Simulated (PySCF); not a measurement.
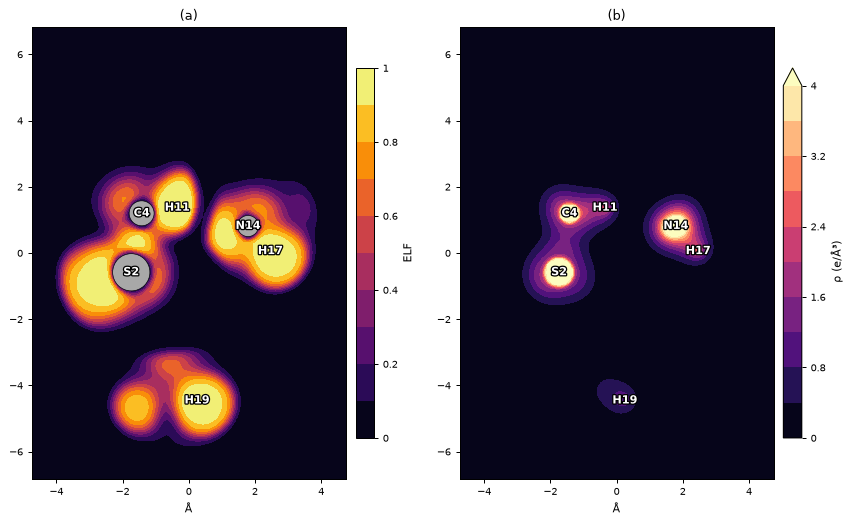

*C$_{3}$H$_{9}$S···NH$_{3}$···NH$_{3}$ (SMILES C[S+](C)C.N.N) (charge +1). (a) electron localisation function; (b) total electron density on the plane of atoms S2, C4 and H11. Grey discs cover the atomic cores in the ELF map.*

Geometry: GFN2-xTB.

Method: PBE0-D3(BJ)/def2-SVPD, SCF density, gas phase in PySCF 2.14.0.

| atom | x (Å) | y (Å) | z (Å) |
| --- | --- | --- | --- |
| C | -0.5997 | 0.6814 | -0.3231 |
| S | -0.1036 | -0.1762 | 1.1799 |
| C | -0.8026 | -1.7983 | 0.8003 |
| C | 1.6328 | -0.5143 | 0.8011 |
| H | -0.2334 | 1.7017 | -0.2790 |
| H | -0.1895 | 0.1604 | -1.1825 |
| H | -1.6998 | 0.6806 | -0.3496 |
| H | -1.8832 | -1.6971 | 0.7794 |
| H | -0.4288 | -2.1269 | -0.1656 |
| H | -0.5186 | -2.4958 | 1.5820 |
| H | 1.6930 | -0.9807 | -0.1809 |
| H | 2.1773 | 0.4247 | 0.8177 |
| H | 2.0339 | -1.1704 | 1.5674 |
| N | 0.9372 | -1.8065 | -2.0839 |
| H | 1.3902 | -2.7117 | -1.9889 |
| H | 1.5698 | -1.2404 | -2.6435 |
| H | 0.1212 | -1.9661 | -2.6688 |
| N | -3.6361 | 0.5038 | -0.2004 |
| H | -4.1199 | -0.3333 | -0.5100 |
| H | -3.9316 | 1.2482 | -0.8246 |
| H | -4.0095 | 0.7352 | 0.7150 |

**Interpret the plot.**

- The plane passes through S, C, H and N nuclei.
- C–S (1.81 Å): ρ is about 1.3 e/Å³ halfway; the ELF peaks at about 0.95 between the atoms: a covalent bond.
- N–H (1.02 Å): the density is about 2.8 e/Å³ at the midpoint; the ELF climbs to about 1 towards the hydrogen, as it does in any bond to H; an ordinary covalent bond to hydrogen.
- C–H (1.09 Å): ρ is about 2 e/Å³ halfway; the ELF climbs to about 1 towards the hydrogen (a covalent bond by its length).
- The ELF also peaks beside S2, away from the bonds: lone-pair regions.

Timing: the PySCF run behind this (21 atoms in its input) took 1.9 min of wall time on one thread of Intel Xeon 6975P-C, with a peak memory of 0.66 GiB. The host was shared with other jobs.
